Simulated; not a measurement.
## LuSe: single-point calculation

System: LuSe (Fm-3m, 2 atoms in the cell).
Method: DFT PBEsol, scalar-relativistic, plane waves, PAW, no spin polarisation.

The structure was built on a prototype by a generator; it need not be a known phase.

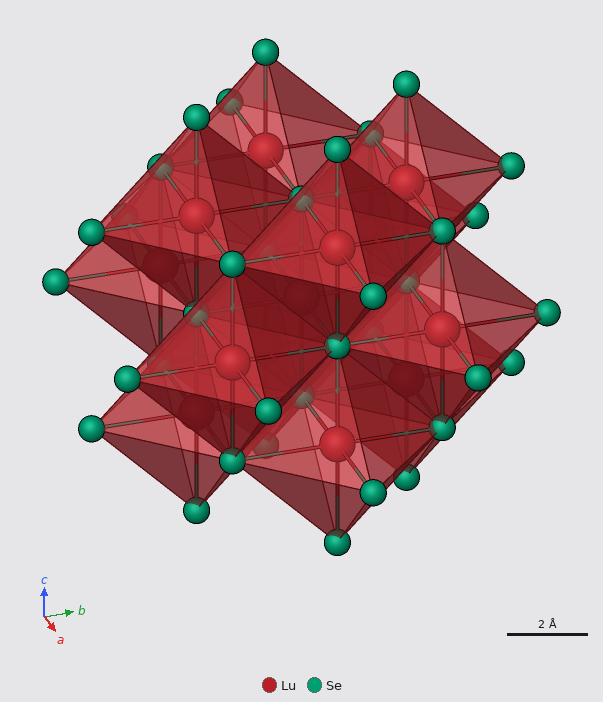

*The structure (polyhedral view of the cell 4 times as large as that of the calculation, set on its symmetry axes, seen at an oblique angle; polyhedra are completed across the faces of the cell). An atom can appear more than once, as a periodic image.*

## Summary

```csv
quantity,value
outcome,converged
space group (tolerance 0.01 Å),Fm-3m (225)
electrons treated,41
free energy,−20038.9405 eV
Fermi energy,15.876 eV
gap on the k-point mesh,none (metallic)
pressure,−2.03 GPa
largest force (length of the vector),under 0.001 eV/Å
hardware,"8 threads of Arm Neoverse V2, 24 GiB of memory available, shared host"
peak memory,0.36 GiB
```

## Input file
```yaml
crystal:
  lattice:
    - [0.0, 2.79726391, 2.79726391]
    - [2.79726391, 0.0, 2.79726391]
    - [2.79726391, 2.79726391, 0.0]
  atoms:
    - { symbol: Lu, position: [0.5, 0.5, 0.5] }
    - { symbol: Se, position: [0.0, 0.0, 0.0] }
basis:
  ecutwfc: 420
kpoints:
  mp_grid: { grid: [6, 6, 6] }
hamiltonian:
  xc: pbesol
scf:
  occupations: { method: gaussian, width: 0.1 }
output:
  forces: true
  stress: true
  eigenvalues: true
```

Launch command:
```bash
dft run input.yaml --threads 8 --pin off --max-ram 14336MiB --backend cpu --events-out ev --progress --plain --runs-dir out
```

## What the program printed
```
Engine: dft, aarch64-unknown-linux-gnu
Pseudopotentials: kind: paw
Pseudopotential: Lu, paw, valence charge 25, recommended cutoff 420 eV (normal), Lu.paw
Pseudopotential: Se, paw, valence charge 16, recommended cutoff 420 eV (normal), Se.paw
Functional definition: PBEsol
  exchange = pbesol_x
  correlation = pbesol_c
Crystal: 2 atoms, lattice volume = 43.775 Å³
Basis set: ecut = 420 eV, 869 PW (Γ), exchange–correlation on 54×54×54 points (8 copies of the dense FFT grid, shifted against one another)
Bands: 25, of which v1, the nominal top of the filled ones, is band 21 counted from 1 (20 counted from 0)
Symmetry: 48 space group operations
Space group: Fm-3m (ITA 225), of the structure as read, at distance tolerance 3.5e-5 Å
k-points: 16 of 216
Non-local potential: Lu, projectors of the file, l = 0: 3, l = 1: 2, l = 2: 2, l = 3: 3
Non-local potential: Se, projectors of the file, l = 0: 2, l = 1: 2, l = 2: 3, l = 3: 1
PAW form: soft (Blöchl's): semilocal exchange-correlation on the pseudo side does not see the compensation charge
PAW frozen core: Lu, regenerated for the run's functional, and the local potential with it (the file was generated under x = pbe(κ = 0.804, μ = 0.2195149727645171), c = pbe(β = 0.06672455060314922))
PAW frozen core: Se, regenerated for the run's functional, and the local potential with it (the file was generated under x = pbe(κ = 0.804, μ = 0.2195149727645171), c = pbe(β = 0.06672455060314922))
PAW one-centre angular grid: Lu, 590 points (default); XC on 64 Gauss nodes
PAW one-centre angular grid: Se, 590 points (default); XC on 64 Gauss nodes
Initial density: superposition of atomic densities (neutral atoms: chi_scale 0, normalization atom), corrected by the library's trained network
Initial wavefunctions: pseudopotential atomic-orbital guess
Functional: x = pbesol(κ = 0.804, μ = 0.12345679012345678), c = pbesol(β = 0.046)
SCF iter   1: F=—  HF=-20038.944032 eV  |F-HF|=—  |Δ(HF+E_count)|=         —  Δρ=2.14e-3  dr2=2.43e-3  ethr=1.77e-3  ⟨swp⟩=5.1  Hψ=1861  notcnv=0
preconditioner: auto → none  [insulator: Δε(μ)=0.264 eV  Ē_g=13.346 eV  σ=0.100 eV  W_gap=0.80  n_scr=14 (ndim 8)  ℏωp=30.2 eV  f_vac=0.000  D(μ)=0.42/eV (n_scr^D=0)  ε∞_Penn≈6.1]
SCF iter   2: F=—  HF=-20038.940488 eV  |F-HF|=—  |Δ(HF+E_count)|=   3.54e-3  Δρ=9.30e-4  dr2=1.56e-4  ethr=5.92e-6  ⟨swp⟩=3.1  Hψ=1201  notcnv=0  defer=1
SCF iter   3: F=—  HF=-20038.940485 eV  |F-HF|=—  |Δ(HF+E_count)|=   2.48e-6  Δρ=4.73e-4  dr2=4.11e-5  ethr=3.80e-7  ⟨swp⟩=2.3  Hψ=757  notcnv=0  defer=1
SCF iter   4: F=—  HF=-20038.940509 eV  |F-HF|=—  |Δ(HF+E_count)|=   2.36e-5  Δρ=2.49e-4  dr2=2.21e-5  ethr=1.00e-7  ⟨swp⟩=3.1  Hψ=826  notcnv=0  defer=1
SCF iter   5: F=—  HF=-20038.940499 eV  |F-HF|=—  |Δ(HF+E_count)|=   1.01e-5  Δρ=4.69e-5  dr2=4.86e-7  ethr=5.38e-8  ⟨swp⟩=3.1  Hψ=838  notcnv=0  defer=1
SCF iter   6: F=-20038.940499 eV  HF=-20038.940499 eV  |F-HF|=5.71e-9  |Δ(HF+E_count)|=   5.54e-8  Δρ=1.48e-5  dr2=3.83e-8  ethr=2.44e-10  ⟨swp⟩=9.6  Hψ=2589  notcnv=0
SCF 1 converged in 6 iterations: F = -20038.940499 eV  dr2 = 3.83e-8
  greatest PAW one-centre occupation: 1.000 electrons in one spin orbital (limit 2), on the Se atom at site 1 (counted from 0), in its partial waves of l = 2
SCF converged after 6 iterations
Free energy (F): -20038.940499 eV
Harris-Foulkes:  -20038.940499 eV  (|F-HF|=5.71e-9)
Internal energy: -20038.938391 eV  (E = F + TS)
E sigma→0 (E₀):  -20038.939445 eV
Entropy (-TS):   -0.002108 eV (-1.054 meV/atom)
Fermi energy:    15.875805 eV
--- Per-component energies (eV) ---
  E_band       = -272.780939
  E_kinetic    = 542.201441
  E_local      = -8600.318068  (includes V_loc(G=0)·N_el)
  E_nonlocal   = -11.496044
  E_hartree    = 3793.915027
  E_xc         = -322.399598
  E_vxc        = -359.105609  (∫ρ·V_xc dr)
  E_paw        = -9122.813820  (= ΣΔE_a)
  E_vpaw       = 568.114452  (= ΣTr[D̂ρ^β])
  E_aug_tail   = -0.000551  (compensation charges beyond the density's cutoff)
  E_ewald      = -6320.227395
  E_core_change = 2.200618  (= ΣΔE_core)
  E_smearing   = -0.002108  (= −TS)
  E_closure    = 0.000000  (closes the sum)
  Σ components = -20038.940499   (vs F -20038.940499, Δ=0.00e0)
--- Forces (eV/Å), atoms counted from 1 ---
  atom   1  Lu     0.00000000    -0.00000000     0.00000000
  atom   2  Se    -0.00000000     0.00000000    -0.00000000
  max |Σ_I F_I| component: 1.54e-28 eV/Å
--- Stress (GPa, compression-positive) ---
       -2.034508       0.000000       0.000000
        0.000000      -2.034508      -0.000000
       -0.000000       0.000000      -2.034508
  P = ⅓ Tr σ = -2.0345 GPa (-20.345 kbar)
--- Band table (eV; the first three rows and the last of 16) ---
  k-point 0: bands = ["-41.4246", "-33.4404", "-33.4404", "-33.4272", "-33.4272", "-33.4272", "-12.1047", "-12.1047", "-12.1047", "0.0802", "9.6505", "9.6505", "9.6505", "9.7807", "9.8206", "9.8206", "9.8206", "12.9678", "12.9678", "12.9678", "15.6803", "15.6803", "15.6803", "16.0657", "16.5836"]
  k-point 1: bands = ["-41.4234", "-33.4404", "-33.4404", "-33.4271", "-33.4271", "-33.4271", "-12.1524", "-12.1079", "-12.1079", "0.3565", "9.5861", "9.6701", "9.6701", "9.7864", "9.8104", "9.8104", "9.8210", "11.2838", "12.1731", "12.1731", "15.8173", "16.2129", "16.2129", "17.8538", "17.8538"]
  k-point 2: bands = ["-41.4211", "-33.4405", "-33.4405", "-33.4271", "-33.4270", "-33.4270", "-12.2454", "-12.1145", "-12.1145", "0.9820", "8.9009", "9.7326", "9.7326", "9.7924", "9.7924", "9.7961", "9.8219", "9.9246", "11.1722", "11.1722", "16.3908", "17.4774", "17.4774", "19.7541", "20.2781"]
  k-point 15: bands = ["-41.4185", "-33.4403", "-33.4399", "-33.4272", "-33.4268", "-33.4267", "-12.2276", "-12.1846", "-12.1679", "1.1240", "9.6358", "9.6945", "9.7422", "9.7882", "9.7928", "9.7999", "9.8197", "10.0637", "10.6964", "10.8479", "15.4231", "17.4858", "18.3099", "19.3117", "19.6457"]
```

Cost: the PBEsol single point behind this (2 atoms in its input) took 0.47 s of wall time on 8 threads of Arm Neoverse V2. The machine was shared, and the program was a development build.
